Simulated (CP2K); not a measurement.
# CH7AlClNSi (SMILES N[CH2][AlH][SiH2]Cl), step by step

Wanted: a geometry optimisation (GFN1-xTB), then a structure relaxation, then a band of images between two shapes (GFN1-xTB) of CH7AlClNSi. 

Program for the calculation: CP2K 2026.2.

### 1 Starting point

CH7AlClNSi: 12 atoms, total charge 0, spin state singlet. As SMILES, `N[CH2][AlH][SiH2]Cl`. Geometry: a rough force-field guess. This is one conformer, not always the lowest. The run starts from this shape.

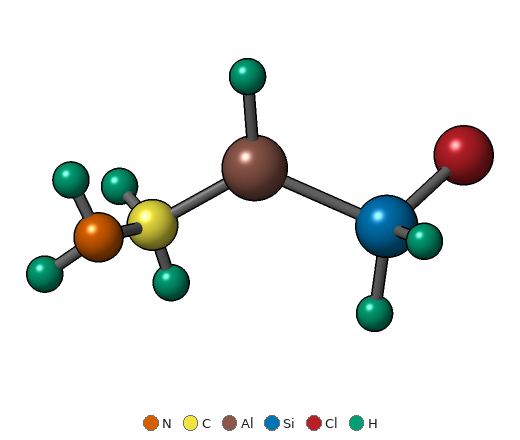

The structure, seen from a chosen angle (nitrogen orange, carbon yellow, aluminium brown, silicon blue, chlorine red, hydrogen teal).

### 2 A geometry optimisation at GFN1-xTB (run 1)

molecule.pdb reads:

```
HETATM    1 N    MOL A   1      -0.600   1.634   1.531  1.00  0.00           N
HETATM    2 C    MOL A   1      -0.601   1.238   0.129  1.00  0.00           C
HETATM    3 Al   MOL A   1       0.816  -0.112  -0.124  1.00  0.00          AL
HETATM    4 Si   MOL A   1       0.380  -2.274  -0.859  1.00  0.00          SI
HETATM    5 Cl   MOL A   1       1.304  -2.677  -2.674  1.00  0.00          CL
HETATM    6 H    MOL A   1      -1.473   2.330   1.619  1.00  0.00           H
HETATM    7 H    MOL A   1       0.226   2.263   1.712  1.00  0.00           H
HETATM    8 H    MOL A   1      -1.523   0.783  -0.155  1.00  0.00           H
HETATM    9 H    MOL A   1      -0.405   2.124  -0.500  1.00  0.00           H
HETATM   10 H    MOL A   1       2.369   0.273   0.226  1.00  0.00           H
HETATM   11 H    MOL A   1      -1.156  -2.376  -1.046  1.00  0.00           H
HETATM   12 H    MOL A   1       0.739  -3.261   0.173  1.00  0.00           H
END
```

qs.inp reads:

```
&GLOBAL
    PROJECT_NAME qs
    RUN_TYPE GEO_OPT
    PRINT_LEVEL LOW
&END GLOBAL

&FORCE_EVAL
    METHOD QUICKSTEP
    &DFT
        &QS
            METHOD XTB
            EPS_DEFAULT 1.0E-10
            &XTB
                GFN_TYPE 1
                CHECK_ATOMIC_CHARGES F
            &END XTB
        &END QS
        &POISSON
            PERIODIC NONE
            POISSON_SOLVER ANALYTIC
        &END POISSON
        &SCF
            SCF_GUESS ATOMIC
            EPS_SCF 1.0E-06
            MAX_SCF 150
            ADDED_MOS 4
            &DIAGONALIZATION
                ALGORITHM STANDARD
            &END DIAGONALIZATION
            &MIXING
                METHOD BROYDEN_MIXING
                ALPHA 0.3
                NBUFFER 8
            &END MIXING
            &SMEAR ON
                METHOD FERMI_DIRAC
                ELECTRONIC_TEMPERATURE [K] 300
            &END SMEAR
        &END SCF
        &PRINT
            &MOMENTS
                PERIODIC F
                REFERENCE COM
                MAX_MOMENT 1
            &END MOMENTS
            &MULLIKEN OFF
            &END MULLIKEN
            &HIRSHFELD OFF
            &END HIRSHFELD
        &END PRINT
    &END DFT
    &SUBSYS
        &CELL
            ABC 13.9 15.6 14.4
            PERIODIC NONE
        &END CELL
        &TOPOLOGY
            COORD_FILE_NAME molecule.pdb
            COORD_FILE_FORMAT PDB
            CONN_FILE_FORMAT OFF
            &CENTER_COORDINATES
            &END CENTER_COORDINATES
        &END TOPOLOGY
    &END SUBSYS
&END FORCE_EVAL

&MOTION
    &GEO_OPT
        OPTIMIZER BFGS
        MAX_ITER 100
        MAX_FORCE 4.5E-04
        RMS_FORCE 3.0E-04
    &END GEO_OPT
    &PRINT
        &TRAJECTORY
            &EACH
                GEO_OPT 1
            &END EACH
        &END TRAJECTORY
        &FORCES ON
            &EACH
                GEO_OPT 1
            &END EACH
        &END FORCES
        &RESTART OFF
        &END RESTART
        &RESTART_HISTORY OFF
        &END RESTART_HISTORY
    &END PRINT
&END MOTION
```

Run with:

```bash
$ OMP_NUM_THREADS=1 cp2k.psmp qs.inp > qs.out
```

What it wrote:

```text
CP2K| version string:                                       CP2K version 2026.2
[...]
 GLOBAL| Method name                                                        CP2K
[...]
 GLOBAL| Run type                                                        GEO_OPT
[...]
                             - Atoms:                                         12
[...]
                             - Spherical basis functions:                     49
[...]
 Number of electrons:                                                         30
[...]
     1 NoMix/Diag. 0.30E+00    0.0     0.30018765       -16.4508208097 -1.65E+01
[...]
  *** SCF run converged in    51 steps ***
[...]
 ENERGY| Total FORCE_EVAL ( QS ) energy [hartree]            -16.498153072695516
[...]
 OPT| Step number                                                              0
[...]
 OPT| Total energy [hartree]                                      -16.4981530727
[...]
 OPT| Step number                                                             47
[...]
 OPT| Total energy [hartree]                                      -16.5325811210
[...]
 OPT| Step number                                                             48
[...]
 OPT| Total energy [hartree]                                      -16.5325816875
[...]
 ***                    GEOMETRY OPTIMIZATION COMPLETED                      ***
[...]
    13 Broy./Diag. 0.30E+00    0.0     0.00000054       -16.5325805587 -2.70E-06
  *** SCF run converged in    13 steps ***
[...]
  Fermi energy:                                                -0.25072027132436
[...]
 TB_DIPOLE| Moment [Debye]         -1.02060872       0.53096952       0.77973492
 TB_DIPOLE| Derivative [a.u.]       0.00000000       0.00000000       0.00000000
 ENERGY| Total FORCE_EVAL ( QS ) energy [hartree]            -16.532580558680216
[...]
```

Run time: 4.2 s. Hardware: 1 thread of Intel Xeon Platinum 8488C (Sapphire Rapids), shared host; peak memory 0.19 GiB.

The path in brief:

```
step  energy from the first frame kept (eV)  largest force (eV/Å)
   1                                 0.0000                1.3745
   3                                -0.1429                0.3579
   5                                -0.1767                0.2634
   7                                -0.1921                0.1452
   9                                -0.2341                0.4589
  11                                -0.3051                0.4158
  13                                -0.3440                0.2199
  15                                -0.3914                0.5682
  17                                -0.4431                0.2063
  19                                -0.4610                0.2136
  21                                -0.4785                0.2221
  23                                -0.4979                0.1713
  25                                -0.5253                0.2339
  27                                -0.5444                0.2064
  29                                -0.5518                0.1305
  31                                -0.5563                0.1409
  33                                -0.5603                0.0906
  35                                -0.5615                0.1031
  37                                -0.5622                0.0304
  39                                -0.5624                0.0100
  41                                -0.5624                0.0180
  43                                -0.5625                0.0160
  45                                -0.5628                0.0329
  47                                -0.5630                0.0157
  49                                -0.5630                0.0112
```

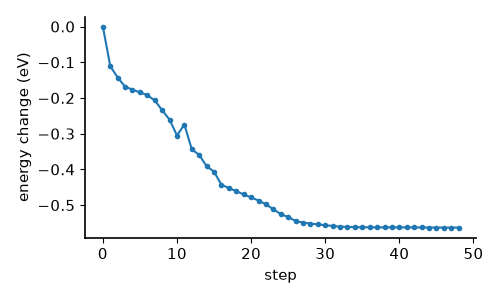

Energy along the run.

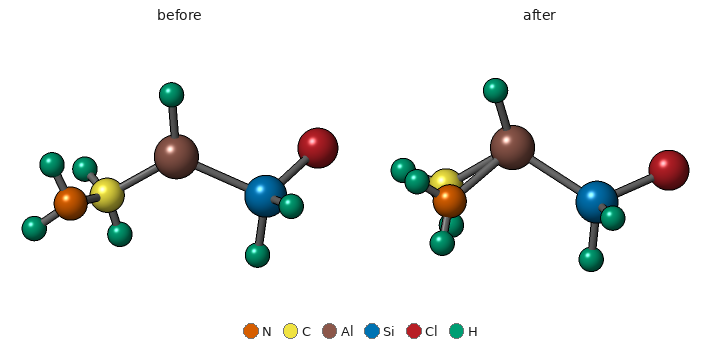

Before and after, at one scale.

After the run. Bond lengths: N1–C2 1.535 Å, C2–Al3 1.976 Å, Al3–Si4 2.393 Å, Si4–Cl5 2.029 Å, N1–H6 1.014 Å, N1–H7 1.015 Å, C2–H8 1.099 Å, C2–H9 1.097 Å, Al3–H10 1.592 Å, Si4–H11 1.483 Å, Si4–H12 1.478 Å. Some angles: N1–C2–Al3 71.6°, C2–Al3–Si4 117.2°, Al3–Si4–Cl5 117.4°, N1–C2–H8 107.0°, N1–C2–H9 108.4°, Al3–C2–H8 120.0°, Al3–C2–H9 131.1°, C2–N1–H6 108.8°, C2–N1–H7 107.0°, C2–Al3–H10 111.8°.

### 3 A structure relaxation at GFN1-xTB (run 2)

molecule.pdb reads:

```
HETATM    1 N    MOL A   1       2.939   1.641  -0.589  1.00  0.00           N
HETATM    2 C    MOL A   1       2.635   0.527   0.300  1.00  0.00           C
HETATM    3 Al   MOL A   1       0.816  -0.112  -0.124  1.00  0.00          AL
HETATM    4 Si   MOL A   1       0.380  -2.274  -0.859  1.00  0.00          SI
HETATM    5 Cl   MOL A   1       1.304  -2.677  -2.674  1.00  0.00          CL
HETATM    6 H    MOL A   1       4.004   1.896  -0.353  1.00  0.00           H
HETATM    7 H    MOL A   1       2.412   2.495  -0.265  1.00  0.00           H
HETATM    8 H    MOL A   1       3.300  -0.294   0.150  1.00  0.00           H
HETATM    9 H    MOL A   1       2.688   0.872   1.347  1.00  0.00           H
HETATM   10 H    MOL A   1      -0.451   0.916   0.007  1.00  0.00           H
HETATM   11 H    MOL A   1      -1.156  -2.376  -1.046  1.00  0.00           H
HETATM   12 H    MOL A   1       0.739  -3.261   0.173  1.00  0.00           H
END
```

mol.inp reads:

```
&GLOBAL
    PROJECT_NAME mol
    RUN_TYPE GEO_OPT
    PRINT_LEVEL LOW
&END GLOBAL

&FORCE_EVAL
    METHOD QUICKSTEP
    &DFT
        &QS
            METHOD XTB
            EPS_DEFAULT 1.0E-10
            &XTB
                GFN_TYPE 1
                CHECK_ATOMIC_CHARGES F
            &END XTB
        &END QS
        &POISSON
            PERIODIC NONE
            POISSON_SOLVER ANALYTIC
        &END POISSON
        &SCF
            SCF_GUESS ATOMIC
            EPS_SCF 1.0E-06
            MAX_SCF 150
            ADDED_MOS 4
            &DIAGONALIZATION
                ALGORITHM STANDARD
            &END DIAGONALIZATION
            &MIXING
                METHOD BROYDEN_MIXING
                ALPHA 0.3
                NBUFFER 8
            &END MIXING
            &SMEAR ON
                METHOD FERMI_DIRAC
                ELECTRONIC_TEMPERATURE [K] 300
            &END SMEAR
        &END SCF
        &PRINT
            &MOMENTS
                PERIODIC F
                REFERENCE COM
                MAX_MOMENT 1
            &END MOMENTS
            &MULLIKEN OFF
            &END MULLIKEN
            &HIRSHFELD OFF
            &END HIRSHFELD
        &END PRINT
    &END DFT
    &SUBSYS
        &CELL
            ABC 15.2 15.8 14
            PERIODIC NONE
        &END CELL
        &TOPOLOGY
            COORD_FILE_NAME molecule.pdb
            COORD_FILE_FORMAT PDB
            CONN_FILE_FORMAT OFF
            &CENTER_COORDINATES
            &END CENTER_COORDINATES
        &END TOPOLOGY
    &END SUBSYS
&END FORCE_EVAL

&MOTION
    &GEO_OPT
        OPTIMIZER BFGS
        MAX_ITER 100
        MAX_FORCE 4.5E-04
        RMS_FORCE 3.0E-04
    &END GEO_OPT
    &PRINT
        &TRAJECTORY
            &EACH
                GEO_OPT 1
            &END EACH
        &END TRAJECTORY
        &FORCES ON
            &EACH
                GEO_OPT 1
            &END EACH
        &END FORCES
        &RESTART OFF
        &END RESTART
        &RESTART_HISTORY OFF
        &END RESTART_HISTORY
    &END PRINT
&END MOTION
```

Run with:

```bash
$ OMP_NUM_THREADS=1 cp2k.psmp mol.inp > mol.out
```

What it wrote:

```text
CP2K| version string:                                       CP2K version 2026.2
[...]
 GLOBAL| Method name                                                        CP2K
[...]
 GLOBAL| Run type                                                        GEO_OPT
[...]
                             - Atoms:                                         12
[...]
                             - Spherical basis functions:                     49
[...]
 Number of electrons:                                                         30
[...]
     1 NoMix/Diag. 0.30E+00    0.0     0.30944324       -16.4484459589 -1.64E+01
[...]
  *** SCF run converged in    83 steps ***
[...]
 ENERGY| Total FORCE_EVAL ( QS ) energy [hartree]            -16.496621790390705
[...]
 OPT| Step number                                                              0
[...]
 OPT| Total energy [hartree]                                      -16.4966217904
[...]
 OPT| Step number                                                             37
[...]
 OPT| Total energy [hartree]                                      -16.5315880025
[...]
 OPT| Step number                                                             38
[...]
 OPT| Total energy [hartree]                                      -16.5315891332
[...]
 ***                    GEOMETRY OPTIMIZATION COMPLETED                      ***
[...]
    20 Broy./Diag. 0.30E+00    0.0     0.00000029       -16.5315889643 -1.78E-07
  *** SCF run converged in    20 steps ***
[...]
  Fermi energy:                                                -0.25832796809825
[...]
 TB_DIPOLE| Moment [Debye]          0.90866947       0.32310595      -0.02778953
 TB_DIPOLE| Derivative [a.u.]       0.00000000       0.00000000       0.00000000
 ENERGY| Total FORCE_EVAL ( QS ) energy [hartree]            -16.531588964300468
[...]
```

Run time: 3.6 s. Hardware: 1 thread of Intel Xeon Platinum 8488C (Sapphire Rapids), shared host; peak memory 0.19 GiB.

The path in brief:

```
step  energy from the first frame kept (eV)  largest force (eV/Å)
   1                                 0.0000                1.3871
   3                                -0.1512                0.3733
   5                                -0.1891                0.2659
   7                                -0.2042                0.1205
   9                                -0.2336                0.2474
  11                                -0.2646                0.2090
  13                                -0.2965                0.2582
  15                                -0.3355                0.7432
  17                                -0.4060                0.5699
  19                                -0.4372                0.3420
  21                                -0.4648                0.2649
  23                                -0.4953                0.3571
  25                                -0.5202                0.1410
  27                                -0.5364                0.1392
  29                                -0.5480                0.1595
  31                                -0.5565                0.1655
  33                                -0.5634                0.0618
  35                                -0.5655                0.0327
  37                                -0.5657                0.0211
  39                                -0.5657                0.0157
```

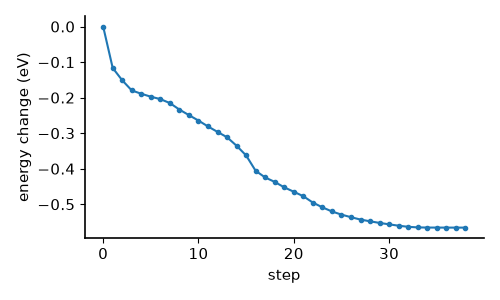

Energy along the run.

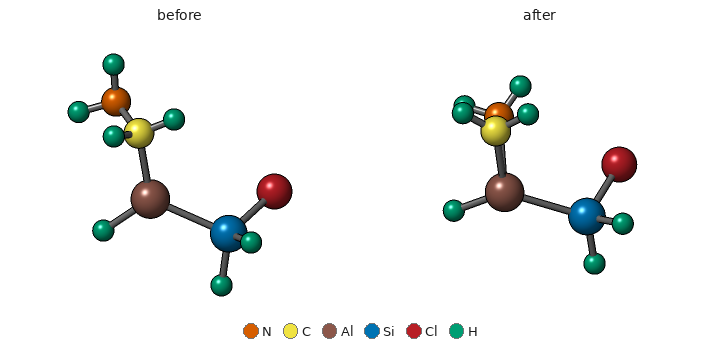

Before and after, at one scale.

After the run. Bond lengths: N1–C2 1.536 Å, C2–Al3 1.976 Å, Al3–Si4 2.399 Å, Si4–Cl5 2.033 Å, N1–H6 1.014 Å, N1–H7 1.015 Å, C2–H8 1.100 Å, C2–H9 1.097 Å, Al3–H10 1.591 Å, Si4–H11 1.475 Å, Si4–H12 1.479 Å. Some angles: N1–C2–Al3 71.5°, C2–Al3–Si4 118.4°, Al3–Si4–Cl5 111.0°, N1–C2–H8 106.9°, N1–C2–H9 108.4°, Al3–C2–H8 119.2°, Al3–C2–H9 132.3°, C2–N1–H6 108.8°, C2–N1–H7 106.8°, C2–Al3–H10 111.8°.

### 4 A band of images between two shapes at GFN1-xTB (band type D-NEB, end cart set, images 7, spring 0.01 Eh/bohr^2) (run 3)

start.xyz reads:

```xyz
12

N      6.184336     9.190241     8.809300
C      6.005092     9.799828     7.411597
Al     7.456247     8.461982     7.328243
Si     6.816295     6.164562     7.127267
Cl     7.635891     5.095336     5.609748
H      5.269343     8.996452     9.200948
H      6.583982     9.912950     9.399580
H      4.993231     9.536018     7.072244
H      6.035524    10.892689     7.504120
H      8.843204     9.062830     7.828787
H      5.351110     6.004574     6.967583
H      7.012721     5.322733     8.325577
```

end.xyz reads:

```xyz
12

N      8.601124     9.227142     7.100709
C      8.728895     8.772060     8.562572
Al     6.921040     8.304081     7.915706
Si     6.635033     6.247660     6.714136
Cl     7.728942     6.247662     5.000420
H      9.461260     9.001980     6.612252
H      8.555939    10.241496     7.112847
H      9.506769     7.995108     8.588932
H      9.105360     9.615268     9.155228
H      5.937645     9.553625     7.951624
H      5.281049     5.845194     6.288159
H      7.045047     5.007312     7.406938
```

run.inp reads:

```
&GLOBAL
  PROJECT run
  RUN_TYPE BAND
  PRINT_LEVEL LOW
&END GLOBAL
&FORCE_EVAL
  METHOD QUICKSTEP
  &DFT
    &QS
      METHOD XTB
      EPS_DEFAULT 1.0E-10
      &XTB
        GFN_TYPE 1
        CHECK_ATOMIC_CHARGES F
      &END XTB
    &END QS
    &POISSON
      PERIODIC NONE
      POISSON_SOLVER ANALYTIC
    &END POISSON
    &SCF
      SCF_GUESS ATOMIC
      EPS_SCF 1.0E-06
      MAX_SCF 150
      ADDED_MOS 4
      &DIAGONALIZATION
        ALGORITHM STANDARD
      &END DIAGONALIZATION
      &MIXING
        METHOD BROYDEN_MIXING
        ALPHA 0.3
        NBUFFER 8
      &END MIXING
      &SMEAR ON
        METHOD FERMI_DIRAC
        ELECTRONIC_TEMPERATURE [K] 300
      &END SMEAR
    &END SCF
    &PRINT
      &MULLIKEN OFF
      &END MULLIKEN
      &HIRSHFELD OFF
      &END HIRSHFELD
    &END PRINT
  &END DFT
  &SUBSYS
    &CELL
      ABC 14.5 15.9 14.4
      PERIODIC NONE
    &END CELL
    &TOPOLOGY
      COORD_FILE_NAME start.xyz
      COORD_FILE_FORMAT XYZ
    &END TOPOLOGY
  &END SUBSYS
&END FORCE_EVAL
&MOTION
  &BAND
    BAND_TYPE D-NEB
    NUMBER_OF_REPLICA 7
    K_SPRING 0.01
    ROTATE_FRAMES T
    ALIGN_FRAMES T
    &CONVERGENCE_CONTROL
      MAX_FORCE 0.001
      RMS_FORCE 0.0007
      MAX_DR 0.005
      RMS_DR 0.003
    &END CONVERGENCE_CONTROL
    &OPTIMIZE_BAND
      OPT_TYPE DIIS
      &DIIS
        MAX_STEPS 100
        N_DIIS 3
        NO_LS T
        STEPSIZE 1.0
        MAX_STEPSIZE 2.0
      &END DIIS
    &END OPTIMIZE_BAND
    &REPLICA
      COORD_FILE_NAME start.xyz
    &END REPLICA
    &REPLICA
      COORD_FILE_NAME end.xyz
    &END REPLICA
    &PROGRAM_RUN_INFO
      INITIAL_CONFIGURATION_INFO T
    &END PROGRAM_RUN_INFO
    &CONVERGENCE_INFO ON
    &END CONVERGENCE_INFO
  &END BAND
  &PRINT
    &RESTART OFF
    &END RESTART
    &RESTART_HISTORY OFF
    &END RESTART_HISTORY
  &END PRINT
&END MOTION
```

Run with:

```bash
$ OMP_NUM_THREADS=1 cp2k.psmp -i run.inp > run.out 2>&1
```

What it wrote:

```text
CP2K| version string:                                       CP2K version 2026.2
 CP2K| Input file name                                                   run.inp

[... 137 lines left out ...]
 NEB| Interpolating Nr. 2 missing Replica; next between Replica Nr. 2 and 3.

 NEB|***************************************************************************
 NEB| Geometry for Replica Nr. 6 in Angstrom
 NEB|          N         5.996183905    8.855712444    8.622114638
 NEB|          C         5.988626274    9.692335440    7.411760702
 NEB|         Al         7.526586993    8.476848646    7.444574914
[... 8 lines of this table left out ...]
 NEB|          H         7.401929255    5.914256697    6.980238074
 NEB|***************************************************************************
 NEB| Mapping between input and requested replica so far
 NEB|           1       -2       -4       -1       -3        2        0

 NEB| Interpolating Nr. 1 missing Replica; next between Replica Nr. 4 and 5.

 NEB|***************************************************************************
 NEB| Geometry for Replica Nr. 7 in Angstrom
 NEB|          N         5.870749175    8.632693406    8.497324397
 NEB|          C         5.977649124    9.620673734    7.411869837
 NEB|         Al         7.573480321    8.486759743    7.522129524
[... 8 lines of this table left out ...]
 NEB|          H         7.661401424    6.308605829    6.083345457
 NEB|***************************************************************************
```

Wall time 1.6 s (1 thread of Intel Xeon Platinum 8488C (Sapphire Rapids), shared host); peak memory 0.21 GiB.

The job stopped with an error part of the way.

### 5 What came out

| quantity | value |
| --- | --- |
| run 1, GFN1-xTB: total energy at the end | -16.53258 Eh |
| run 1, GFN1-xTB: dipole moment (from atomic charges alone) | 1.39 D |
| run 1, GFN1-xTB: dispersion energy | -11.83 kJ/mol |
| run 2, GFN1-xTB: total energy at the end | -16.53159 Eh |
| run 2, GFN1-xTB: dipole moment (from atomic charges alone) | 0.96 D |
| run 2, GFN1-xTB: dispersion energy | -12.39 kJ/mol |
| run 3, GFN1-xTB | no result (stopped) |

What this shows: The optimisation (run 1, GFN1-xTB) took 48 steps and changed the energy by -0.937 eV. The optimisation (run 2, GFN1-xTB) took 38 steps and changed the energy by -0.952 eV. 1 of the 3 runs gave no usable result.
